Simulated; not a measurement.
**Single-point calculation of Mo₂N**

The run: single-point calculation of Mo₂N (slab, 6 atoms in the cell). Method and program: DFT, LDA, dispersion d3bj, plane waves, PAW, PAW set soft_1.

The run did not end well. Figures and captions count atoms from 1; the log counts them from 0 in places.

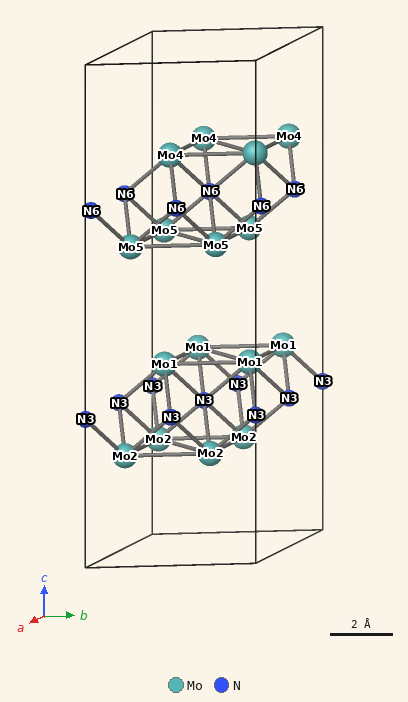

The structure as given in the input (ball-and-stick view of the 2 × 2 repeat of the cell, with the vacuum cut short, seen slightly off an axis; atoms are numbered from 1 in the order of the input). Near neighbours in the crystal (not all of them lie inside the picture): Mo has 6 Mo at 2.77 Å and 3 N at 2.13 Å; N has 6 Mo at 2.13 Å.

The input
```yaml
crystal:
  lattice:
    - [2.7716718096, 0.0, 0.0]
    - [-1.3858359048, 2.4003381981, 0.0]
    - [0.0, 0.0, 23.141747212]
  atoms:
    - { symbol: Mo, position: [0.3333333333, 0.6666666667, 0.3163492168] }
    - { symbol: Mo, position: [0.6666666667, 0.3333333333, 0.1944537704] }
    - { symbol: "N", position: [0.0, 0.0, 0.2554014936] }
    - { symbol: Mo, position: [0.1666666667, 1.6666666667, 0.6110924591] }
    - { symbol: Mo, position: [0.5, 1.3333333333, 0.4891970128] }
    - { symbol: "N", position: [-0.1666666667, 1.0, 0.5501447359] }
basis:
  ecutwfc: 420
kpoints:
  mp_grid: { grid: [12, 12, 1] }
hamiltonian:
  xc: lda
  pseudopotentials: { kind: paw, paw: { folder: soft_1 } }
  dispersion: d3bj
scf:
  occupations: { method: gaussian, width: 0.1 }
  algorithm: direct_min
  eigensolver: { kind: davidson }
output:
  forces: true
  eigenvalues: true
efield:
  axis: 3
  dipole_correction: true
  ramp_width: 0.04
```

Launch command:
```bash
dft run input.yaml --threads 2 --pin off --max-ram 6144MiB --backend cpu --events-out ev --progress --plain --runs-dir out
```

Output
```
Warning: [file] the record states the generating functional pbe (its physics header spells it `PBE`), which answers neither for hamiltonian.xc's functional nor for the lda family's — results may be inconsistent (PPs are generated against a specific XC)
Warning: [file] the record states the generating functional pbe (its physics header spells it `PBE`), which answers neither for hamiltonian.xc's functional nor for the lda family's — results may be inconsistent (PPs are generated against a specific XC)
Warning: the engine holds no damping parameters fitted to this dispersion correction and functional, so the run takes those fitted to pbe (hamiltonian.dispersion, under Limitations)
Engine: dft, x86_64-unknown-linux-gnu
Pseudopotentials: kind: paw
Pseudopotential: Mo, paw, valence charge 14, recommended cutoff 420 eV (normal), [file]
Pseudopotential: N, paw, valence charge 5, recommended cutoff 420 eV (normal), [file]
Functional definition: SPW92
  exchange = slater_x
  correlation = pw_c
Crystal: 6 atoms, lattice volume = 153.961 Å³
Basis set: ecut = 420 eV, 3017 PW (Γ)
Bands: 40, of which v1, the nominal top of the filled ones, is band 33 counted from 1 (32 counted from 0)
Symmetry: 1 space group operations
k-points: 74 of 144 (time reversal used)
Non-local potential: Mo, projectors of the file, l = 0: 3, l = 1: 2, l = 2: 2, l = 3: 1
Non-local potential: N, projectors of the file, l = 0: 2, l = 1: 2, l = 2: 1
PAW form: soft (Blöchl's): semilocal exchange-correlation on the pseudo side does not see the compensation charge
PAW frozen core: Mo, regenerated for the run's functional, and the local potential with it (the file was generated under x = pbe(κ = 0.804, μ = 0.2195149727645171), c = pbe(β = 0.06672455060314922))
PAW frozen core: N, regenerated for the run's functional, and the local potential with it (the file was generated under x = pbe(κ = 0.804, μ = 0.2195149727645171), c = pbe(β = 0.06672455060314922))
PAW one-centre angular grid: Mo, 590 points (default); XC on 64 Gauss nodes
PAW one-centre angular grid: N, 110 points (default); XC on 64 Gauss nodes
Initial density: superposition of atomic densities (neutral atoms: chi_scale 0, normalization atom)
Initial wavefunctions: pseudopotential atomic-orbital guess
Functional: x = slater, c = lda
iter 1 solved again at ethr=4.67e-2 eV; its pass at ethr=1.00e-1 eV (dr2=3.08e1 eV) is discarded
SCF iter   1: F=—  HF=-20125.690301 eV  |F-HF|=—  |Δ(HF+E_count)|=         —  Δρ=1.22e-1  dr2=3.07e1  ethr=4.67e-2  p=-0.000 e·Å  D=-3.84e-7 V/Å  ΔV_dip=0.00 eV  dr2_dipole=3.50e-8  V_vac-E_F(+/−)=6.12/6.12 eV  ⟨swp⟩=2.0  Hψ=14036  notcnv=0
efield: sawtooth ramp at fractional position 0.8828 (placed from the atoms, in the widest stretch of the axis that holds none; the zero of the levels goes with the place), width 0.0400; the density the first Hamiltonian is built on has a dipole p = -0.000 e·Å; the dipole correction subtracts the counter field D = -3.84e-7 V/Å, which shifts the + side's vacuum level by +0.00 eV against the − side's; the planar-averaged density in the ramp window peaks in size at 1.8e-6 e/Å³
preconditioner: auto → LDOS  [metal: Δε(μ)=0.030 eV  Ē_g=7.841 eV  σ=0.100 eV  W_gap=0.17  n_scr=16 (ndim 8)  ℏωp=17.4 eV  f_vac=0.410  D(μ)=3.84/eV (n_scr^D=14)  β→1.0]
SCF iter   2: F=—  HF=-20123.212353 eV  |F-HF|=—  |Δ(HF+E_count)|=    2.48e0  Δρ=1.14e-1  dr2=7.17e1  ethr=4.66e-2  p=0.015 e·Å  D=1.70e-2 V/Å  ΔV_dip=-0.39 eV  dr2_dipole=2.57e1  V_vac-E_F(+/−)=5.70/6.09 eV  ⟨swp⟩=4.9  Hψ=8671  notcnv=0  defer=3
SCF iter   3: F=—  HF=-20118.206190 eV  |F-HF|=—  |Δ(HF+E_count)|=    5.01e0  Δρ=1.18e-2  dr2=3.75e0  ethr=4.66e-2  p=-0.003 e·Å  D=-4.10e-3 V/Å  ΔV_dip=0.09 eV  dr2_dipole=1.78e-1  V_vac-E_F(+/−)=4.98/4.88 eV  ⟨swp⟩=3.1  Hψ=6051  notcnv=0  defer=5
SCF iter   4: F=—  HF=-20118.105256 eV  |F-HF|=—  |Δ(HF+E_count)|=   1.01e-1  Δρ=2.79e-3  dr2=4.36e-1  ethr=5.68e-3  p=0.007 e·Å  D=7.88e-3 V/Å  ΔV_dip=-0.18 eV  dr2_dipole=3.42e-1  V_vac-E_F(+/−)=5.30/5.48 eV  ⟨swp⟩=2.4  Hψ=5966  notcnv=0  defer=1
iter 5 solved again at ethr=1.12e-6 eV; its pass at ethr=6.60e-4 eV (dr2=7.37e-4 eV) is discarded
SCF iter   5: F=—  HF=-20118.099474 eV  |F-HF|=—  |Δ(HF+E_count)|=   5.78e-3  Δρ=2.59e-4  dr2=7.28e-4  ethr=1.12e-6  p=0.001 e·Å  D=1.14e-3 V/Å  ΔV_dip=-0.03 eV  dr2_dipole=2.06e-4  V_vac-E_F(+/−)=5.42/5.45 eV  ⟨swp⟩=4.5  Hψ=12221  notcnv=0  defer=4
SCF iter   6: F=—  HF=-20118.099423 eV  |F-HF|=—  |Δ(HF+E_count)|=   5.14e-5  Δρ=7.56e-5  dr2=1.78e-5  ethr=1.10e-6  p=-0.000 e·Å  D=-3.17e-4 V/Å  ΔV_dip=0.01 eV  dr2_dipole=5.49e-7  V_vac-E_F(+/−)=5.45/5.44 eV  ⟨swp⟩=2.6  Hψ=5609  notcnv=0  defer=3
```

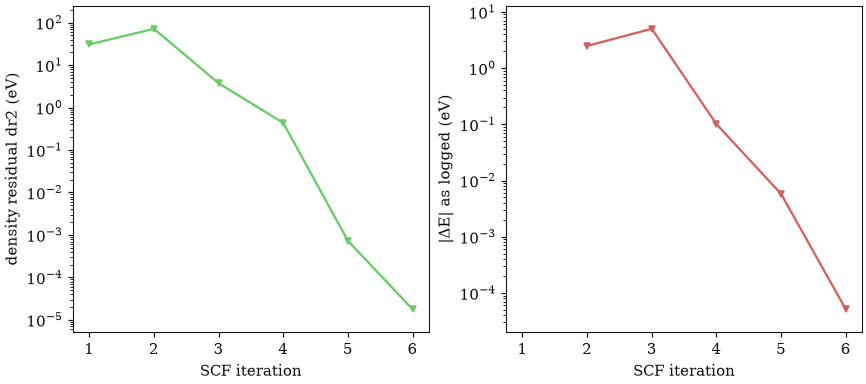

Convergence of the self-consistent field: density residual dr2 and size of the energy change against the SCF iteration. The run ended after 6 iterations.

```
Error: SIGTERM received: cancelled by the caller after 6 completed SCF iterations
```

Outcome

| quantity | value |
| --- | --- |
| outcome | stopped at the time limit |
| hardware | 2 threads of Intel Xeon (Granite Rapids), 32 GiB of memory available, shared host |
| wall time | 61 s (CPU time 2 min) |
| peak memory | 1.1 GiB |

Diagnosis

Settings chosen away from the usual ones: scf.algorithm set to direct_min; hamiltonian.xc set to lda (from pbe); scf.eigensolver.kind set to davidson. The run was cut off by its time limit, so the output is incomplete. Notes on the run: the PAW datasets were made with another functional; the dispersion correction has no parameters fitted for this combination and takes those fitted for PBE.
